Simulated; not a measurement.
# Dielectric response of MgSe (001) films, part 5 of 5

Aim: the electronic and static ε of rocksalt MgSe (001) from films of several thicknesses in a field.

Plane-wave DFT, PBE, built-in PAW (the session's first sound run).

So far. Step 27 (The bulk with HSE06): The gap is 2.67 eV. Step 28 (Band edges against the vacuum, levels HSE06): The program warns that the averaged potential varies by 0.29 eV in the slab's middle, which these edges carry as an error.

## Step 29: Varying the input

This step: plane-wave DFT, PBE, built-in PAW.

System of this step: MgSe (001), 3 units. The cell holds 6 atoms: 3 Mg and 3 Se. Its edges and angles: a = 3.861 Å, b = 3.861 Å, c = 23.460 Å, α = 90.0°, β = 90.0°, γ = 90.0°. It derives from MgSe (rocksalt MgSe). Vacuum lies along c.

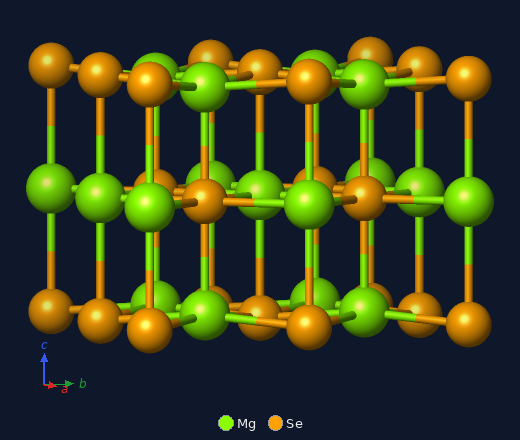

The cell of this step (magnesium green, selenium orange). 2×2×1 cells are drawn. Some periodic images of atoms are drawn too.

A run with a changed input: it repeats the earlier run at 0.1 V/Å, 3 units with accuracy to high, scf.occupations.method from fixed to cold, scf.occupations.width to 0.005 and basis.ecutrho_ratio to 12.

input.yaml reads:

```yaml
crystal:
  lattice:
    - [3.86080303, 0.0, 0.0]
    - [0.0, 3.86080303, 0.0]
    - [0.0, 0.0, 23.46]
  atoms:
    - { symbol: Mg, position: [0.5, 0.5, 0.3875931152] }
    - { symbol: Se, position: [0.0, 0.0, 0.3786343101] }
    - { symbol: Mg, position: [0.0, 0.0, 0.5000000116] }
    - { symbol: Se, position: [0.5, 0.5, 0.4999999863] }
    - { symbol: Mg, position: [0.5, 0.5, 0.6124069159] }
    - { symbol: Se, position: [0.0, 0.0, 0.6213656609] }
kpoints:
  mp_grid: { grid: [8, 8, 1] }
hamiltonian:
  xc: pbe
scf:
  occupations: { method: cold, width: 0.005 }
  convergence: { dr2_threshold: 1.0e-10 }
efield:
  axis: 3
  dipole_correction: true
  ramp_position: 0.9581
  ramp_width: 0.0838
  amplitude: 0.1
output:
  write_potential: true
  write_density: true
  volumetric_format: npy
accuracy: high
basis:
  ecutrho_ratio: 12
```

Started as:

```
$ dft run input.yaml --threads 4 --pin off --max-ram 8192MiB --backend cpu --events-out ev --progress --plain --runs-dir out
```

Numbers of over 12 decimals in the logs are rounded to 6 here.

Output:

```text
[...]
Crystal: 6 atoms, lattice volume = 349.690 Å³
Basis set: ecut = 420 eV, 6895 PW (Γ)
Bands: 47, of which v1, the nominal top of the filled ones, is band 39 counted from 1 (38 counted from 0)
Symmetry: 8 space group operations
k-points: 15 of 64
[...]
SCF iter   1: F=—  HF=-22186.693291 eV  |F-HF|=—  |Δ(HF+E_count)|=         —  Δρ=2.25e-2  dr2=3.76e0  ethr=3.10e-3  p=0.068 e·Å  D=3.54e-2 V/Å  ΔV_dip=-0.83 eV  dr2_dipole=5.18e-4  V_vac-E_F(+/−)=6.43/5.17 eV  ⟨swp⟩=10.8  Hψ=3399  notcnv=0  defer=2
[...]
SCF iter  11: F=-22185.492471 eV  HF=-22185.492471 eV  |F-HF|=6.91e-11  |Δ(HF+E_count)|=  2.47e-10  S|Δr|=    0.00e0  Δρ=1.56e-7  dr2=8.97e-11  ethr=1.00e-12  p=0.063 e·Å  D=3.25e-2 V/Å  ΔV_dip=-0.76 eV  dr2_dipole=1.33e-14  V_vac-E_F(+/−)=5.10/3.77 eV  ⟨swp⟩=13.7  Hψ=3422  notcnv=0
SCF 1 converged in 11 iterations: F = -22185.492471 eV  dr2 = 8.97e-11
[...]
SCF converged after 11 iterations
[...]
Free energy (F): -22185.492471 eV
[...]
Internal energy: -22185.492471 eV  (E = F + TS)
E sigma→0 (E₀):  -22185.492471 eV
Fermi energy:    0.062788 eV
Step filling:    the computed levels leave a gap of 1.8678 eV = 373.6 smearing widths at the electron count; against every level under it full and every level over it empty, smearing changes F+E_penalty+E_count by +0.00e0 meV and its σ→0 estimate by +0.00e0 meV
Dipole field:    D = 0.032492 V/Å  (p = 0.062792 e·Å, saw-weighted, corrected)
Work function:   not extracted (applied field tilts the vacuum); planar V_es + V_field profile in the machine report
[...]
--- Band table (eV; the first three rows and the last of 15) ---
  k-point 0: bands = [... 35 lower, -1.3742, -1.3742, -0.9335, -0.9335, 1.3630, 2.0702, 2.4082, 3.6593, ... 4 higher]
  k-point 1: bands = [... 35 lower, -1.5698, -1.3160, -1.0967, -0.9116, 2.0113, 2.5014, 2.6531, 4.0090, ... 4 higher]
  k-point 2: bands = [... 35 lower, -1.6487, -1.1957, -1.1666, -0.8746, 2.8032, 2.8861, 3.2886, 4.2727, ... 4 higher]
  k-point 14: bands = [... 35 lower, -2.9133, -2.9133, -2.0206, -1.4626, 0.9931, 1.9201, 2.4224, 3.9630, ... 4 higher]
```

It took 11 s on 4 threads of Arm Neoverse V1, shared host; peak memory 1.3 GiB; 42 s of CPU time.

Numbers from this step:

```yaml
gap_on_the_k_mesh: 1.868 eV
dipole_along_the_normal: 0.06279 e·Å
```

| quantity | this run | earlier run | difference |
| --- | --- | --- | --- |
| dipole along the normal (e·Å) | 0.06279 | 0.06279 | -1.8e-6 |
| gap on the k-mesh (eV) | 1.868 | 1.868 | 3.4e-5 |

Nothing in the table moves by 0.01 in its unit (for the dipole 0.5 % and 5e-5 e·Å). The run took 11 SCF cycles against 12.

## Step 30: A changed input

Another changed input: it repeats the earlier run at 0.1 V/Å, 3 units with scf.occupations.method from fixed to fermi_dirac and scf.occupations.width to 0.005.

Changes to input.yaml since step 29:

```diff
@@ -17,3 +17,3 @@
 scf:
-  occupations: { method: cold, width: 0.005 }
+  occupations: { method: fermi_dirac, width: 0.005 }
   convergence: { dr2_threshold: 1.0e-10 }
@@ -29,4 +29 @@
   volumetric_format: npy
-accuracy: high
-basis:
-  ecutrho_ratio: 12
```

Output:

```text
[...]
Crystal: 6 atoms, lattice volume = 349.690 Å³
Basis set: ecut = 420 eV, 6895 PW (Γ)
Bands: 47, of which v1, the nominal top of the filled ones, is band 39 counted from 1 (38 counted from 0)
Symmetry: 8 space group operations
k-points: 15 of 64
[...]
SCF iter   1: F=—  HF=-22186.693377 eV  |F-HF|=—  |Δ(HF+E_count)|=         —  Δρ=2.25e-2  dr2=3.76e0  ethr=3.10e-3  p=0.069 e·Å  D=3.55e-2 V/Å  ΔV_dip=-0.83 eV  dr2_dipole=5.18e-4  V_vac-E_F(+/−)=6.42/5.17 eV  ⟨swp⟩=10.8  Hψ=3454  notcnv=0  defer=2
[...]
SCF iter  11: F=-22185.492429 eV  HF=-22185.492429 eV  |F-HF|=1.46e-11  |Δ(HF+E_count)|=  8.91e-10  Δρ=1.59e-7  dr2=9.18e-11  ethr=1.00e-12  p=0.063 e·Å  D=3.25e-2 V/Å  ΔV_dip=-0.76 eV  dr2_dipole=1.20e-14  V_vac-E_F(+/−)=5.09/3.77 eV  ⟨swp⟩=13.5  Hψ=3432  notcnv=0
SCF 1 converged in 11 iterations: F = -22185.492429 eV  dr2 = 9.18e-11
[...]
SCF converged after 11 iterations
Free energy (F): -22185.492429 eV
[...]
Internal energy: -22185.492429 eV  (E = F + TS)
E sigma→0 (E₀):  -22185.492429 eV
Fermi energy:    0.063223 eV
Dipole field:    D = 0.032493 V/Å  (p = 0.062793 e·Å, saw-weighted, corrected)
Work function:   not extracted (applied field tilts the vacuum); planar V_es + V_field profile in the machine report
[...]
--- Band table (eV; the first three rows and the last of 15) ---
  k-point 0: bands = [... 35 lower, -1.3742, -1.3742, -0.9335, -0.9335, 1.3630, 2.0701, 2.4083, 3.6593, ... 4 higher]
  k-point 1: bands = [... 35 lower, -1.5698, -1.3159, -1.0967, -0.9116, 2.0113, 2.5014, 2.6533, 4.0074, ... 4 higher]
  k-point 2: bands = [... 35 lower, -1.6487, -1.1957, -1.1666, -0.8746, 2.8032, 2.8862, 3.2887, 4.2724, ... 4 higher]
  k-point 14: bands = [... 35 lower, -2.9133, -2.9133, -2.0206, -1.4626, 0.9931, 1.9202, 2.4223, 3.9630, ... 4 higher]
```

Run time: 9.7 s. Hardware: 4 threads; peak memory 0.78 GiB.

| quantity | this run | earlier run | difference |
| --- | --- | --- | --- |
| dipole along the normal (e·Å) | 0.06279 | 0.06279 | 3.9e-8 |
| gap on the k-mesh (eV) | 1.868 | 1.868 | 1.6e-7 |

Nothing in the table moves by 0.01 in its unit (for the dipole 0.5 % and 5e-5 e·Å). The run took 11 SCF cycles against 12.

## Step 31: Summary of results

```
electronic ε from the thickness series : 6.45
static ε from the thickness series     : 16.8
local electronic ε, middle of 8 units  : 6.63
ionisation energy, levels by PBE       : 5.04 eV
electron affinity, levels by PBE       : 3.22 eV
ionisation energy, levels by HSE06     : 5.61 eV
electron affinity, levels by HSE06     : 2.94 eV
```

**Reading.** The films give an electronic ε of 6.45 and a static ε of 16.8. The slope of the series and the field inside the thickest film give 6.45 and 6.63, in agreement. Ions raise ε from 6.45 to 16.8. HSE06 levels deepen the valence edge by 0.58 eV on the same PBE surface dipole. The alignment warns that the averaged potential still varies by 0.29 eV in the slab's middle, which the band edges carry as an error. The in-plane lattice constants are held at typed bulk values. Semilocal functionals tend to overestimate the electronic ε a little.

[Logs are printed without paths, hosts, clocks, repeated set-up lines and the standing remarks that a program may print on its own settings, such as how far it seeks lower states.]

[Hosts, paths, dates, database ids (printed as entryN), source tags and the programs' standing remarks are cut or masked in the printed files.]

[Maps of the electrostatic potential energy from the program leave out the sawtooth potential of an applied field or a dipole correction, so their vacuum need not be flat; planar profiles and work functions include it.]
